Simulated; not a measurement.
# CH6Al2O: what the fields show

Input file:

```
crystal:
  periodic: [false, false, false]
  atoms:
    - symbol: C
      position_ang: [2.496270, 1.007778, -1.003467]
    - symbol: Al
      position_ang: [2.258698, -0.038615, 0.622952]
    - symbol: Al
      position_ang: [-0.175126, 0.715439, 2.879479]
    - symbol: O
      position_ang: [1.032513, 0.356230, 1.740512]
    - symbol: H
      position_ang: [3.506874, 1.449843, -1.040449]
    - symbol: H
      position_ang: [1.765878, 1.826088, -1.098852]
    - symbol: H
      position_ang: [2.407855, 0.367774, -1.898202]
    - symbol: H
      position_ang: [3.178101, -1.284251, 0.979705]
    - symbol: H
      position_ang: [0.167241, 1.722376, 4.056282]
    - symbol: H
      position_ang: [-1.599090, 0.036074, 2.715409]
basis:
  gaussian:
    orbitals: def2-TZVPD
hamiltonian:
  xc: pbe0
output:
  forces: true
  orbitals: {seedname: orbitals}
```

Launched as:

```sh
dft run input.yaml --threads 2 --pin off --max-ram 4350MiB --events-out events.jsonl --progress --plain --runs-dir runs
```

Geometry: PBE0-D3(BJ)/def2-SVP.

The calculation used isolated molecule in a Gaussian basis; Kohn-Sham density functional theory, functional PBE0.

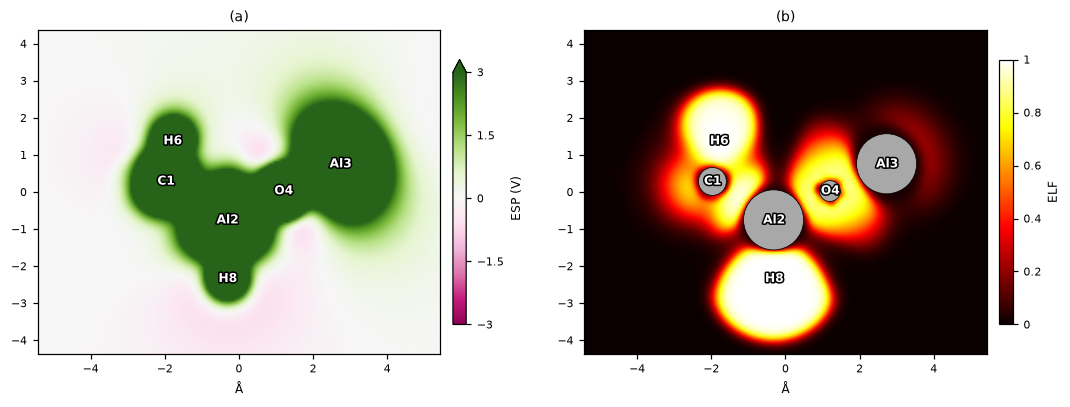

Figure 1. (a) molecular electrostatic potential; (b) electron localisation function on the plane of atoms C1, Al2 and H8. Grey discs cover the atomic cores in the ELF map.

Describe what can be read from this map.

Answer. The section cuts through C, Al, O and H sites. Al–O (1.70 Å): the ELF peaks at about 0.85 in the valence shell of O, 0.6 Å from its nucleus, and is about 0.45 at the midpoint. C–Al (1.95 Å): the ELF peaks at about 0.95 between the atoms (a polar covalent bond). C–H (1.10 Å): the ELF climbs to about 1 towards the hydrogen, as it does in any bond to H (an ordinary covalent bond to hydrogen). Al–H (1.59 Å): the ELF climbs to about 1 towards the hydrogen. In this plane, outside the dense part of the molecule, the potential is most negative (−0.6 V) near O4.

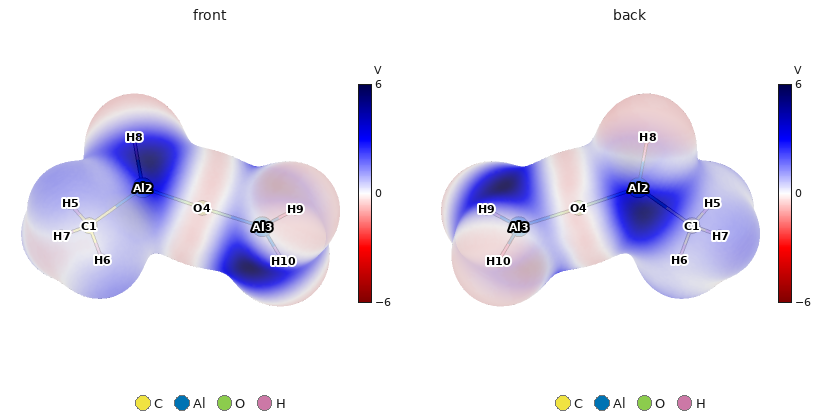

Figure 2. The electrostatic potential painted on the density surface at 0.004 e/bohr³, seen from the front and from behind; red is negative and blue positive.

Where is the surface potential most negative and most positive?

Answer. The most negative region (about −0.5 V) lies over H8, the most positive (about +5.7 V) over Al2 and Al3.

How polar is the molecule by this calculation?

Answer. Its dipole moment is 0.74 D.

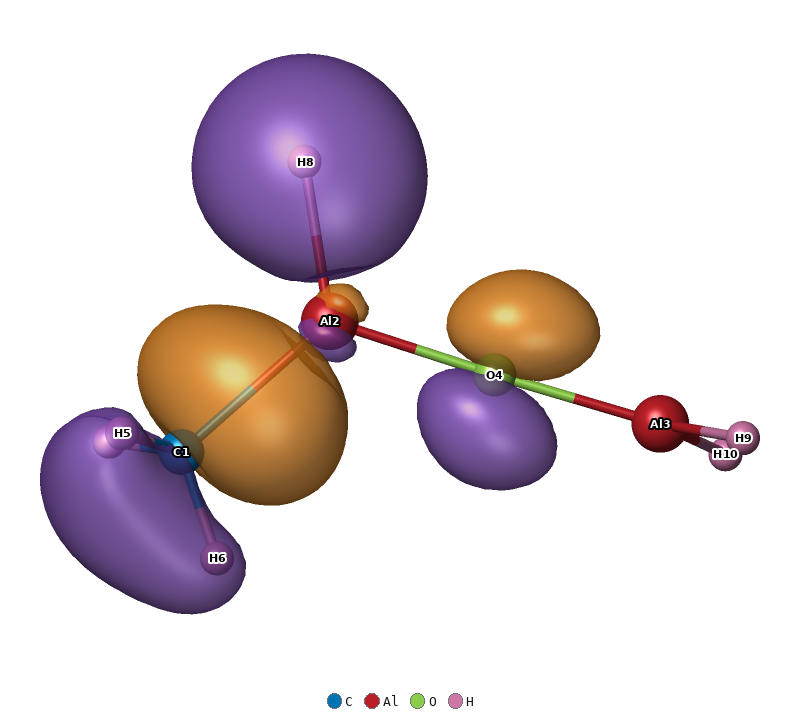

Figure 3. One frontier orbital at ±0.1 Å⁻³ᐟ² (orange and purple are the two phases), seen across its widest extent.

Which orbital is it: HOMO or LUMO?

Answer. The HOMO, at −7.86 eV. It lies mainly on C1 (about 30 %), H8 (about 25 %), Al2 (about 20 %) and O4 (about 10 %).

Cost: the run behind this (10 atoms in its input) took 6.6 s on 2 threads of Arm Neoverse V2. The host was shared with other jobs. The program was a development build.
